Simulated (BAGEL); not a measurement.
# CH3O (hydroxymethyl radical) at UHF/STO-3G (density fitting with qzvpp-jkfit)

What is the vertical doublet–quartet gap of CH3O (hydroxymethyl radical) at UHF/STO-3G (density fitting with qzvpp-jkfit)? 

Program for the calculation: BAGEL 1.2.2.

18 further runs of the same task are left out: 1 that didn't finish, 17 set aside as unsound or not needed.

## 1. The structure to begin with

The species is CH3O (5 atoms), meant as a doublet with charge 0. SMILES: `[CH2]O`. The shape is that of a PBE0-D4/def2-TZVP optimisation. This is one conformer, not always the lowest.

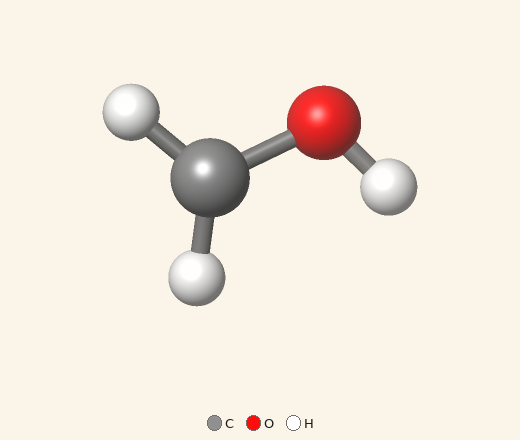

Viewed from a chosen angle; carbon grey, oxygen red, hydrogen white.

## 2. A single-point energy at UHF/STO-3G (density fitting with qzvpp-jkfit)

hf.json

```json
{ "bagel" : [

{
  "title" : "molecule",
  "basis" : "sto-3g",
  "df_basis" : "qzvpp-jkfit",
  "angstrom" : "true",
  "geometry" : [
    { "atom" : "C", "xyz" : [   -0.327200,   -0.313600,    0.020200 ] },
    { "atom" : "O", "xyz" : [    0.269400,    0.900700,    0.120200 ] },
    { "atom" : "H", "xyz" : [   -1.375200,   -0.266500,   -0.236200 ] },
    { "atom" : "H", "xyz" : [    0.274300,   -1.179600,   -0.230000 ] },
    { "atom" : "H", "xyz" : [    1.208500,    0.785300,    0.284400 ] }
  ]
},
{
  "title" : "uhf",
  "nopen" : 1
},
{
  "title" : "print",
  "file" : "orbitals.molden",
  "orbitals" : "true"
}

]}
```

On the command line:

```
$ BAGEL_NUM_THREADS=1 BAGEL hf.json > hf.out
```

The program printed:

```text
* using 1 threads per process

  ===============================================================
  ===============================================================

  *** Geometry ***

  { "atom" : "C", "xyz" : [     -0.618318,     -0.592618,      0.038172 ] },
  { "atom" : "O", "xyz" : [      0.509092,      1.702076,      0.227145 ] },
  { "atom" : "H", "xyz" : [     -2.598751,     -0.503612,     -0.446353 ] },
  { "atom" : "H", "xyz" : [      0.518352,     -2.229121,     -0.434637 ] },
  { "atom" : "H", "xyz" : [      2.283734,      1.484002,      0.537438 ] },

  Number of auxiliary basis functions:      206

  Since a DF basis is specified, we compute 2- and 3-index integrals:
    o Being stored without compression. Storage requirement is 0.000 GB

  Number of basis functions:       13
  Number of electrons      :       17

    * METHOD: MOLECULE                             0.02

  *** Open-shell HF ***

  === Nuclear Repulsion ===
    35.4444485259

      * DIIS with orbital gradients will be used.

  === UHF iteration (sto-3g) ===
      0       -112.88299653          0.04156203           0.00
      1       -112.90863411          0.01041238           0.00
      2       -112.91155017          0.00447222           0.00
      3       -112.91223517          0.00214116           0.00
      4       -112.91266472          0.00082082           0.00
      5       -112.91274837          0.00006662           0.00
      6       -112.91274994          0.00001981           0.00
      7       -112.91275023          0.00000834           0.00
      8       -112.91275032          0.00000278           0.00
      9       -112.91275033          0.00000071           0.00
     10       -112.91275033          0.00000020           0.00
     11       -112.91275033          0.00000007           0.00
     12       -112.91275033          0.00000002           0.00
     13       -112.91275033          0.00000001           0.00
    * SCF iteration converged.

    * S^2 (UHF) is 0.7596

    * Permanent dipole moment:
           (   -0.421198,     0.360977,     0.018112) a.u.

    * METHOD: UHF                                  0.04

    * METHOD: PRINT                                0.00

  ===============================================================
```

It took 0.4 s on 1 thread of Intel Xeon 6975P-C (Granite Rapids), shared host; peak memory 0.078 GiB.

## 3. The quartet, same level

input.json

```json
{ "bagel" : [

{
  "title" : "molecule",
  "basis" : "sto-3g",
  "df_basis" : "qzvpp-jkfit",
  "angstrom" : true,
  "geometry" : [
    { "atom" : "C", "xyz" : [   -0.327200,   -0.313600,    0.020200 ] },
    { "atom" : "O", "xyz" : [    0.269400,    0.900700,    0.120200 ] },
    { "atom" : "H", "xyz" : [   -1.375200,   -0.266500,   -0.236200 ] },
    { "atom" : "H", "xyz" : [    0.274300,   -1.179600,   -0.230000 ] },
    { "atom" : "H", "xyz" : [    1.208500,    0.785300,    0.284400 ] }
  ]
},
{ "title" : "uhf", "nopen" : 3 },
{ "title" : "print", "file" : "orbitals.molden", "orbitals" : true }

]}
```

On the command line:

```
$ BAGEL_NUM_THREADS=1 BAGEL input.json > input.out
```

The program printed:

```text
* using 1 threads per process

  ===============================================================
  ===============================================================

  *** Geometry ***

  { "atom" : "C", "xyz" : [     -0.618318,     -0.592618,      0.038172 ] },
  { "atom" : "O", "xyz" : [      0.509092,      1.702076,      0.227145 ] },
  { "atom" : "H", "xyz" : [     -2.598751,     -0.503612,     -0.446353 ] },
  { "atom" : "H", "xyz" : [      0.518352,     -2.229121,     -0.434637 ] },
  { "atom" : "H", "xyz" : [      2.283734,      1.484002,      0.537438 ] },

  Number of auxiliary basis functions:      206

  Since a DF basis is specified, we compute 2- and 3-index integrals:
    o Being stored without compression. Storage requirement is 0.000 GB

  Number of basis functions:       13
  Number of electrons      :       17

    * METHOD: MOLECULE                             0.03

  *** Open-shell HF ***

  === Nuclear Repulsion ===
    35.4444485259

      * DIIS with orbital gradients will be used.

  === UHF iteration (sto-3g) ===
      0       -112.36300016          0.05795884           0.00
      1       -112.44181370          0.02638939           0.00
      2       -112.46499626          0.01332792           0.00
      3       -112.47288072          0.00762165           0.00
      4       -112.47759073          0.00551430           0.00
      5       -112.48168419          0.00464395           0.00
      6       -112.48624494          0.00357240           0.00
      7       -112.48931472          0.00170326           0.00
      8       -112.49006654          0.00060999           0.00
      9       -112.49013100          0.00022567           0.00
     10       -112.49013860          0.00016051           0.00
     11       -112.49014229          0.00009020           0.00
     12       -112.49014406          0.00003968           0.00
     13       -112.49014452          0.00002320           0.00
     14       -112.49014472          0.00001721           0.00
     15       -112.49014492          0.00000634           0.00
     16       -112.49014493          0.00000129           0.00
     17       -112.49014493          0.00000054           0.00
     18       -112.49014493          0.00000015           0.00
     19       -112.49014493          0.00000007           0.00
     20       -112.49014493          0.00000004           0.00
     21       -112.49014493          0.00000002           0.00
     22       -112.49014493          0.00000001           0.00
     23       -112.49014493          0.00000001           0.00
    * SCF iteration converged.

    * S^2 (UHF) is 3.7695

    * Permanent dipole moment:
           (    0.248272,     0.147945,     0.087419) a.u.

    * METHOD: UHF                                  0.06

    * METHOD: PRINT                                0.00

  ===============================================================
```

Run time: 0.44 s. Hardware: 1 thread of Intel Xeon 6975P-C (Granite Rapids), shared host; peak memory 0.078 GiB.

## 4. What came out

At UHF/STO-3G (density fitting with qzvpp-jkfit):

```
                                        quantity          value
                           doublet: total energy  -112.91275 Eh
                          doublet: dipole moment         1.41 D
                                   doublet: ⟨S²⟩          0.760
                           quartet: total energy  -112.49014 Eh
                          quartet: dipole moment         0.77 D
                                   quartet: ⟨S²⟩          3.769
vertical energy of the quartet above the doublet      11.500 eV
```

What this shows: At this shape the quartet lies 11.50 eV (265 kcal/mol) above the doublet. In a minimal basis such a difference can be off by several eV, whatever the method.
